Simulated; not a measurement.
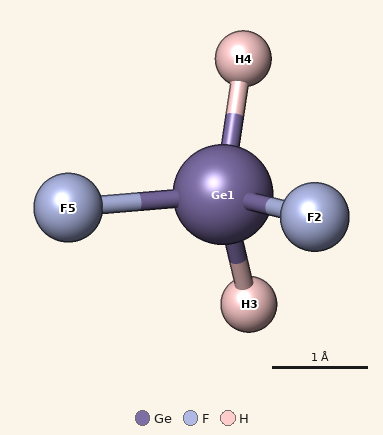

The input geometry (ball-and-stick view, seen at a tilt; atoms are numbered from 1 in the order of the input). Sticks mark near contacts.

# Molecular dynamics of GeH₂F₂ (part 1 of 3)

- system: GeH₂F₂
- method: RKS r2SCANh/def2-mTZVP

It belongs to a series of runs on one base structure; here: dynamics from the start. Figures and captions count atoms from 1; the log counts them from 0 in places.

Input file
```yaml
crystal:
  periodic: [false, false, false]
  atoms:
    - { symbol: Ge, position_ang: [0.033656, 0.057741, -0.04683] }
    - { symbol: F, position_ang: [-0.000233, -0.000615, 1.675749] }
    - { symbol: H, position_ang: [1.486226, -0.054533, -0.491478] }
    - { symbol: H, position_ang: [-0.789785, 1.259524, -0.491739] }
    - { symbol: F, position_ang: [-0.789565, -1.368217, -0.557502] }
basis:
  gaussian: { orbitals: def2-mTZVP }
hamiltonian:
  xc: r2scanh
md:
  timestep: 0.5
  n_steps: 150
  ensemble: nve_milne
  temperature: 300.0
  initial_velocities: maxwell_boltzmann
  seed: 135418
```

Hardware: 1 thread of Arm Neoverse V2, 24 GiB of memory available, shared host.

Command:
```bash
dft run input.yaml --threads 1 --pin off --max-ram 2048MiB --backend cpu --events-out ev --progress --plain --runs-dir out
```

Log
```
Engine: dft, aarch64-unknown-linux-gnu
Functional definition: r2SCANh
  parameter a = 0.1
  parameter k0 = 0.174
  parameter k1 = 0.065
  parameter a1 = 4.9479
  exchange = (1 - a)*r2scan_x(k0 = k0, k1 = k1, a1 = a1) + a*exact_x
  correlation = r2scan_c
765 factors; integrals over basis functions are off by at most 3.9e-4 eV
mean field evaluation 1: about -61982.2944 eV, gradient 5.0e1 eV
mean field evaluation 2: about -61973.5695 eV, gradient 9.4e1 eV
mean field evaluation 4: about -61985.5868 eV, gradient 1.8e0 eV
mean field evaluation 8: about -61985.5962 eV, gradient 2.0e-2 eV
mean field -61985.59620826 eV, -2277.9286453073 hartree, gradient 2.0e-5 eV, S^2 0.000000; 0 other end points of the search recorded, 0 dependent functions left out
the calculation of the forces begins
reference -61985.59621524 eV, -2277.9286455641 hartree; 26, 26 occupied and 54, 54 virtual orbitals, 765 factors
md step     0: t =     0.00 fs  T =   300.0 K  F+E_penalty+E_count = -61985.59620826 eV  E_kin = 0.116334 eV  conserved = -61985.47987426 eV  (25 SCF iters)
these checks for a lower state are left out or cut short: starts, cluster_reference, orbital_swaps, neighbouring_geometries, increment
765 factors; integrals over basis functions are off by at most 3.9e-4 eV
mean field evaluation 16: about -61985.5894 eV, gradient 2.9e-1 eV
mean field -61985.59577442 eV, -2277.9286293640 hartree, gradient 1.2e-5 eV, S^2 0.000000; 0 other end points of the search recorded, 0 dependent functions left out
the calculation of the forces begins
reference -61985.59578141 eV, -2277.9286296209 hartree; 26, 26 occupied and 54, 54 virtual orbitals, 765 factors
md step     1: t =     0.50 fs  T =   298.9 K  F+E_penalty+E_count = -61985.59577442 eV  E_kin = 0.115901 eV  conserved = -61985.47987370 eV  (23 SCF iters)
[... from here on the SCF iterations and repeated set-up lines of each step are left out, up to the last step ...]
md step     2: t =     1.00 fs  T =   295.6 K  F+E_penalty+E_count = -61985.59448366 eV  E_kin = 0.114610 eV  conserved = -61985.47987342 eV  (23 SCF iters)
md step     3: t =     1.50 fs  T =   290.2 K  F+E_penalty+E_count = -61985.59239437 eV  E_kin = 0.112520 eV  conserved = -61985.47987414 eV  (23 SCF iters)
md step     4: t =     2.00 fs  T =   283.0 K  F+E_penalty+E_count = -61985.58960217 eV  E_kin = 0.109729 eV  conserved = -61985.47987350 eV  (23 SCF iters)
md step     5: t =     2.50 fs  T =   274.3 K  F+E_penalty+E_count = -61985.58622825 eV  E_kin = 0.106355 eV  conserved = -61985.47987340 eV  (23 SCF iters)
md step     6: t =     3.00 fs  T =   264.4 K  F+E_penalty+E_count = -61985.58240487 eV  E_kin = 0.102531 eV  conserved = -61985.47987395 eV  (22 SCF iters)
md step     7: t =     3.50 fs  T =   253.7 K  F+E_penalty+E_count = -61985.57826090 eV  E_kin = 0.098387 eV  conserved = -61985.47987367 eV  (22 SCF iters)
md step     8: t =     4.00 fs  T =   242.5 K  F+E_penalty+E_count = -61985.57390992 eV  E_kin = 0.094036 eV  conserved = -61985.47987362 eV  (22 SCF iters)
md step     9: t =     4.50 fs  T =   231.0 K  F+E_penalty+E_count = -61985.56944139 eV  E_kin = 0.089568 eV  conserved = -61985.47987378 eV  (21 SCF iters)
md step    10: t =     5.00 fs  T =   219.3 K  F+E_penalty+E_count = -61985.56491579 eV  E_kin = 0.085042 eV  conserved = -61985.47987382 eV  (23 SCF iters)
md step    11: t =     5.50 fs  T =   207.6 K  F+E_penalty+E_count = -61985.56036642 eV  E_kin = 0.080493 eV  conserved = -61985.47987380 eV  (23 SCF iters)
md step    12: t =     6.00 fs  T =   195.8 K  F+E_penalty+E_count = -61985.55580469 eV  E_kin = 0.075931 eV  conserved = -61985.47987351 eV  (23 SCF iters)
md step    13: t =     6.50 fs  T =   184.0 K  F+E_penalty+E_count = -61985.55122927 eV  E_kin = 0.071355 eV  conserved = -61985.47987388 eV  (23 SCF iters)
md step    14: t =     7.00 fs  T =   172.2 K  F+E_penalty+E_count = -61985.54663864 eV  E_kin = 0.066765 eV  conserved = -61985.47987390 eV  (23 SCF iters)
md step    15: t =     7.50 fs  T =   160.3 K  F+E_penalty+E_count = -61985.54204328 eV  E_kin = 0.062170 eV  conserved = -61985.47987338 eV  (23 SCF iters)
md step    16: t =     8.00 fs  T =   148.5 K  F+E_penalty+E_count = -61985.53747613 eV  E_kin = 0.057602 eV  conserved = -61985.47987393 eV  (23 SCF iters)
md step    17: t =     8.50 fs  T =   137.0 K  F+E_penalty+E_count = -61985.53300004 eV  E_kin = 0.053126 eV  conserved = -61985.47987397 eV  (23 SCF iters)
md step    18: t =     9.00 fs  T =   125.9 K  F+E_penalty+E_count = -61985.52870896 eV  E_kin = 0.048836 eV  conserved = -61985.47987339 eV  (23 SCF iters)
md step    19: t =     9.50 fs  T =   115.7 K  F+E_penalty+E_count = -61985.52472338 eV  E_kin = 0.044849 eV  conserved = -61985.47987393 eV  (22 SCF iters)
md step    20: t =    10.00 fs  T =   106.5 K  F+E_penalty+E_count = -61985.52117928 eV  E_kin = 0.041305 eV  conserved = -61985.47987398 eV  (23 SCF iters)
md step    21: t =    10.50 fs  T =    98.9 K  F+E_penalty+E_count = -61985.51821256 eV  E_kin = 0.038339 eV  conserved = -61985.47987367 eV  (25 SCF iters)
md step    22: t =    11.00 fs  T =    93.0 K  F+E_penalty+E_count = -61985.51594136 eV  E_kin = 0.036067 eV  conserved = -61985.47987398 eV  (23 SCF iters)
md step    23: t =    11.50 fs  T =    89.2 K  F+E_penalty+E_count = -61985.51444892 eV  E_kin = 0.034575 eV  conserved = -61985.47987400 eV  (22 SCF iters)
md step    24: t =    12.00 fs  T =    87.4 K  F+E_penalty+E_count = -61985.51377088 eV  E_kin = 0.033897 eV  conserved = -61985.47987393 eV  (22 SCF iters)
md step    25: t =    12.50 fs  T =    87.7 K  F+E_penalty+E_count = -61985.51388971 eV  E_kin = 0.034016 eV  conserved = -61985.47987386 eV  (21 SCF iters)
md step    26: t =    13.00 fs  T =    89.9 K  F+E_penalty+E_count = -61985.51473590 eV  E_kin = 0.034862 eV  conserved = -61985.47987385 eV  (23 SCF iters)
md step    27: t =    13.50 fs  T =    93.7 K  F+E_penalty+E_count = -61985.51619817 eV  E_kin = 0.036324 eV  conserved = -61985.47987419 eV  (23 SCF iters)
md step    28: t =    14.00 fs  T =    98.7 K  F+E_penalty+E_count = -61985.51813881 eV  E_kin = 0.038265 eV  conserved = -61985.47987378 eV  (23 SCF iters)
md step    29: t =    14.50 fs  T =   104.5 K  F+E_penalty+E_count = -61985.52041203 eV  E_kin = 0.040538 eV  conserved = -61985.47987377 eV  (23 SCF iters)
md step    30: t =    15.00 fs  T =   110.9 K  F+E_penalty+E_count = -61985.52288186 eV  E_kin = 0.043008 eV  conserved = -61985.47987425 eV  (23 SCF iters)
md step    31: t =    15.50 fs  T =   117.5 K  F+E_penalty+E_count = -61985.52543664 eV  E_kin = 0.045563 eV  conserved = -61985.47987369 eV  (23 SCF iters)
md step    32: t =    16.00 fs  T =   124.1 K  F+E_penalty+E_count = -61985.52799744 eV  E_kin = 0.048124 eV  conserved = -61985.47987370 eV  (23 SCF iters)
md step    33: t =    16.50 fs  T =   130.6 K  F+E_penalty+E_count = -61985.53052055 eV  E_kin = 0.050646 eV  conserved = -61985.47987420 eV  (23 SCF iters)
md step    34: t =    17.00 fs  T =   137.0 K  F+E_penalty+E_count = -61985.53299280 eV  E_kin = 0.053119 eV  conserved = -61985.47987370 eV  (23 SCF iters)
md step    35: t =    17.50 fs  T =   143.2 K  F+E_penalty+E_count = -61985.53542292 eV  E_kin = 0.055549 eV  conserved = -61985.47987375 eV  (23 SCF iters)
md step    36: t =    18.00 fs  T =   149.5 K  F+E_penalty+E_count = -61985.53782918 eV  E_kin = 0.057955 eV  conserved = -61985.47987403 eV  (23 SCF iters)
md step    37: t =    18.50 fs  T =   155.6 K  F+E_penalty+E_count = -61985.54022636 eV  E_kin = 0.060353 eV  conserved = -61985.47987381 eV  (23 SCF iters)
md step    38: t =    19.00 fs  T =   161.8 K  F+E_penalty+E_count = -61985.54261477 eV  E_kin = 0.062741 eV  conserved = -61985.47987383 eV  (23 SCF iters)
md step    39: t =    19.50 fs  T =   167.9 K  F+E_penalty+E_count = -61985.54497194 eV  E_kin = 0.065098 eV  conserved = -61985.47987378 eV  (23 SCF iters)
md step    40: t =    20.00 fs  T =   173.7 K  F+E_penalty+E_count = -61985.54724825 eV  E_kin = 0.067374 eV  conserved = -61985.47987392 eV  (23 SCF iters)
md step    41: t =    20.50 fs  T =   179.2 K  F+E_penalty+E_count = -61985.54936895 eV  E_kin = 0.069495 eV  conserved = -61985.47987389 eV  (22 SCF iters)
md step    42: t =    21.00 fs  T =   184.0 K  F+E_penalty+E_count = -61985.55123980 eV  E_kin = 0.071366 eV  conserved = -61985.47987351 eV  (22 SCF iters)
md step    43: t =    21.50 fs  T =   187.9 K  F+E_penalty+E_count = -61985.55275668 eV  E_kin = 0.072883 eV  conserved = -61985.47987399 eV  (22 SCF iters)
md step    44: t =    22.00 fs  T =   190.7 K  F+E_penalty+E_count = -61985.55381909 eV  E_kin = 0.073945 eV  conserved = -61985.47987394 eV  (26 SCF iters)
md step    45: t =    22.50 fs  T =   192.0 K  F+E_penalty+E_count = -61985.55434305 eV  E_kin = 0.074470 eV  conserved = -61985.47987319 eV  (22 SCF iters)
md step    46: t =    23.00 fs  T =   191.9 K  F+E_penalty+E_count = -61985.55427363 eV  E_kin = 0.074400 eV  conserved = -61985.47987379 eV  (22 SCF iters)
md step    47: t =    23.50 fs  T =   190.1 K  F+E_penalty+E_count = -61985.55359369 eV  E_kin = 0.073720 eV  conserved = -61985.47987374 eV  (22 SCF iters)
md step    48: t =    24.00 fs  T =   186.8 K  F+E_penalty+E_count = -61985.55232731 eV  E_kin = 0.072454 eV  conserved = -61985.47987312 eV  (22 SCF iters)
md step    49: t =    24.50 fs  T =   182.2 K  F+E_penalty+E_count = -61985.55053778 eV  E_kin = 0.070664 eV  conserved = -61985.47987390 eV  (22 SCF iters)
md step    50: t =    25.00 fs  T =   176.5 K  F+E_penalty+E_count = -61985.54831908 eV  E_kin = 0.068445 eV  conserved = -61985.47987401 eV  (22 SCF iters)
md step    51: t =    25.50 fs  T =   170.0 K  F+E_penalty+E_count = -61985.54578237 eV  E_kin = 0.065909 eV  conserved = -61985.47987351 eV  (22 SCF iters)
md step    52: t =    26.00 fs  T =   162.9 K  F+E_penalty+E_count = -61985.54304108 eV  E_kin = 0.063167 eV  conserved = -61985.47987399 eV  (22 SCF iters)
md step    53: t =    26.50 fs  T =   155.6 K  F+E_penalty+E_count = -61985.54019433 eV  E_kin = 0.060320 eV  conserved = -61985.47987399 eV  (22 SCF iters)
md step    54: t =    27.00 fs  T =   148.1 K  F+E_penalty+E_count = -61985.53731502 eV  E_kin = 0.057441 eV  conserved = -61985.47987364 eV  (22 SCF iters)
md step    55: t =    27.50 fs  T =   140.7 K  F+E_penalty+E_count = -61985.53444398 eV  E_kin = 0.054570 eV  conserved = -61985.47987377 eV  (22 SCF iters)
md step    56: t =    28.00 fs  T =   133.4 K  F+E_penalty+E_count = -61985.53158893 eV  E_kin = 0.051715 eV  conserved = -61985.47987379 eV  (22 SCF iters)
md step    57: t =    28.50 fs  T =   126.0 K  F+E_penalty+E_count = -61985.52873245 eV  E_kin = 0.048859 eV  conserved = -61985.47987381 eV  (23 SCF iters)
md step    58: t =    29.00 fs  T =   118.5 K  F+E_penalty+E_count = -61985.52584424 eV  E_kin = 0.045971 eV  conserved = -61985.47987357 eV  (23 SCF iters)
md step    59: t =    29.50 fs  T =   110.9 K  F+E_penalty+E_count = -61985.52289491 eV  E_kin = 0.043021 eV  conserved = -61985.47987365 eV  (23 SCF iters)
md step    60: t =    30.00 fs  T =   103.1 K  F+E_penalty+E_count = -61985.51987024 eV  E_kin = 0.039996 eV  conserved = -61985.47987386 eV  (23 SCF iters)
md step    61: t =    30.50 fs  T =    95.2 K  F+E_penalty+E_count = -61985.51678175 eV  E_kin = 0.036908 eV  conserved = -61985.47987346 eV  (23 SCF iters)
md step    62: t =    31.00 fs  T =    87.2 K  F+E_penalty+E_count = -61985.51367139 eV  E_kin = 0.033798 eV  conserved = -61985.47987358 eV  (23 SCF iters)
md step    63: t =    31.50 fs  T =    79.3 K  F+E_penalty+E_count = -61985.51061092 eV  E_kin = 0.030737 eV  conserved = -61985.47987389 eV  (23 SCF iters)
md step    64: t =    32.00 fs  T =    71.7 K  F+E_penalty+E_count = -61985.50769504 eV  E_kin = 0.027821 eV  conserved = -61985.47987354 eV  (23 SCF iters)
md step    65: t =    32.50 fs  T =    64.9 K  F+E_penalty+E_count = -61985.50503065 eV  E_kin = 0.025157 eV  conserved = -61985.47987360 eV  (23 SCF iters)
md step    66: t =    33.00 fs  T =    58.9 K  F+E_penalty+E_count = -61985.50272371 eV  E_kin = 0.022850 eV  conserved = -61985.47987389 eV  (22 SCF iters)
md step    67: t =    33.50 fs  T =    54.1 K  F+E_penalty+E_count = -61985.50086475 eV  E_kin = 0.020991 eV  conserved = -61985.47987378 eV  (23 SCF iters)
md step    68: t =    34.00 fs  T =    50.7 K  F+E_penalty+E_count = -61985.49951868 eV  E_kin = 0.019645 eV  conserved = -61985.47987379 eV  (25 SCF iters)
md step    69: t =    34.50 fs  T =    48.6 K  F+E_penalty+E_count = -61985.49871581 eV  E_kin = 0.018842 eV  conserved = -61985.47987373 eV  (23 SCF iters)
md step    70: t =    35.00 fs  T =    47.9 K  F+E_penalty+E_count = -61985.49844845 eV  E_kin = 0.018575 eV  conserved = -61985.47987392 eV  (23 SCF iters)
md step    71: t =    35.50 fs  T =    48.5 K  F+E_penalty+E_count = -61985.49867310 eV  E_kin = 0.018799 eV  conserved = -61985.47987373 eV  (23 SCF iters)
md step    72: t =    36.00 fs  T =    50.1 K  F+E_penalty+E_count = -61985.49931702 eV  E_kin = 0.019444 eV  conserved = -61985.47987344 eV  (23 SCF iters)
md step    73: t =    36.50 fs  T =    52.6 K  F+E_penalty+E_count = -61985.50028847 eV  E_kin = 0.020415 eV  conserved = -61985.47987391 eV  (23 SCF iters)
md step    74: t =    37.00 fs  T =    55.7 K  F+E_penalty+E_count = -61985.50149073 eV  E_kin = 0.021617 eV  conserved = -61985.47987374 eV  (23 SCF iters)
md step    75: t =    37.50 fs  T =    59.2 K  F+E_penalty+E_count = -61985.50283552 eV  E_kin = 0.022962 eV  conserved = -61985.47987334 eV  (23 SCF iters)
md step    76: t =    38.00 fs  T =    62.9 K  F+E_penalty+E_count = -61985.50425574 eV  E_kin = 0.024382 eV  conserved = -61985.47987394 eV  (23 SCF iters)
md step    77: t =    38.50 fs  T =    66.6 K  F+E_penalty+E_count = -61985.50571417 eV  E_kin = 0.025840 eV  conserved = -61985.47987372 eV  (23 SCF iters)
md step    78: t =    39.00 fs  T =    70.5 K  F+E_penalty+E_count = -61985.50720689 eV  E_kin = 0.027334 eV  conserved = -61985.47987338 eV  (22 SCF iters)
md step    79: t =    39.50 fs  T =    74.5 K  F+E_penalty+E_count = -61985.50876081 eV  E_kin = 0.028887 eV  conserved = -61985.47987391 eV  (22 SCF iters)
md step    80: t =    40.00 fs  T =    78.8 K  F+E_penalty+E_count = -61985.51042451 eV  E_kin = 0.030551 eV  conserved = -61985.47987374 eV  (23 SCF iters)
md step    81: t =    40.50 fs  T =    83.5 K  F+E_penalty+E_count = -61985.51225504 eV  E_kin = 0.032381 eV  conserved = -61985.47987364 eV  (23 SCF iters)
md step    82: t =    41.00 fs  T =    88.8 K  F+E_penalty+E_count = -61985.51430244 eV  E_kin = 0.034429 eV  conserved = -61985.47987382 eV  (23 SCF iters)
md step    83: t =    41.50 fs  T =    94.7 K  F+E_penalty+E_count = -61985.51659443 eV  E_kin = 0.036721 eV  conserved = -61985.47987375 eV  (23 SCF iters)
md step    84: t =    42.00 fs  T =   101.2 K  F+E_penalty+E_count = -61985.51912580 eV  E_kin = 0.039252 eV  conserved = -61985.47987389 eV  (23 SCF iters)
md step    85: t =    42.50 fs  T =   108.3 K  F+E_penalty+E_count = -61985.52185404 eV  E_kin = 0.041980 eV  conserved = -61985.47987363 eV  (23 SCF iters)
md step    86: t =    43.00 fs  T =   115.6 K  F+E_penalty+E_count = -61985.52470135 eV  E_kin = 0.044828 eV  conserved = -61985.47987376 eV  (23 SCF iters)
md step    87: t =    43.50 fs  T =   123.0 K  F+E_penalty+E_count = -61985.52756446 eV  E_kin = 0.047690 eV  conserved = -61985.47987405 eV  (23 SCF iters)
md step    88: t =    44.00 fs  T =   130.1 K  F+E_penalty+E_count = -61985.53033015 eV  E_kin = 0.050457 eV  conserved = -61985.47987331 eV  (22 SCF iters)
md step    89: t =    44.50 fs  T =   136.7 K  F+E_penalty+E_count = -61985.53289063 eV  E_kin = 0.053017 eV  conserved = -61985.47987347 eV  (23 SCF iters)
md step    90: t =    45.00 fs  T =   142.6 K  F+E_penalty+E_count = -61985.53515988 eV  E_kin = 0.055286 eV  conserved = -61985.47987403 eV  (26 SCF iters)
```

Cost: the r2SCANh/def2-mTZVP dynamics run behind this (5 atoms in its input) took 8.8 min of wall time on one thread of Arm Neoverse V2. The machine was shared with other jobs. The program was a development build.
